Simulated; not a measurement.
**C3H2F4 (2,3,3,3-tetrafluoropropene): a line through the functionals**

C3H2F4 has 9 atoms, charge 0, and is taken as a singlet. SMILES: `C=C(F)C(F)(F)F`. The shape is that of a PBE0-D4/def2-TZVP optimisation.

The vertical energy of the triplet above the singlet y, in eV, basis def2-SVP; a is the functional's share of exact exchange. Programs: an electronic-structure code.

| functional | program | a | y (eV) |
| --- | --- | --- | --- |
| revPBE | unnamed code | 0 | 4.50 |
| PBE | unnamed code | 0 | 4.53 |
| B3LYP | unnamed code | 0.2 | ? |
| PBE0 | unnamed code | 0.25 | 4.39 |
| BHLYP | unnamed code | 0.5 | 4.33 |

Task: Fit y = c + s·a to the known rows and predict B3LYP.

Result: 
1. Means of the 4 rows: a = 0.1875, y = 4.438.
2. Σ(Δa)² = 0.17188, Σ(Δa·Δy) = -0.065625, so the slope is -0.065625/0.17188 = -0.38181.
3. Intercept: 4.438 − (-0.38181) × 0.1875 = 4.510. The largest residual of the fit is 0.025.
4. B3LYP: 4.510 + (-0.38181) × 0.2 = 4.43 eV.

The run gave 4.51 eV, so the prediction is off by -0.08 eV, more than the largest residual. Exact exchange favours the state with more unpaired electrons. The rows mix families of semi-local functionals, which the line can't see.

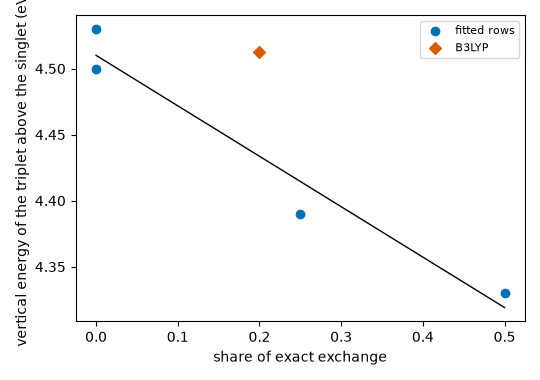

The fitted line, with the withheld row.

Timing: 10 timed runs behind this (inputs of 9 atoms) took 8.4 to 18 s of wall time each (median 14 s), on one thread of Arm Neoverse V1 or Arm Neoverse V2. Launch command of the longest: `dft run job.yaml --threads 1 --pin off --max-ram 3480MiB --events-out events.jsonl --progress --plain --runs-dir runs`. The hosts were shared with other jobs. The program was a development build.
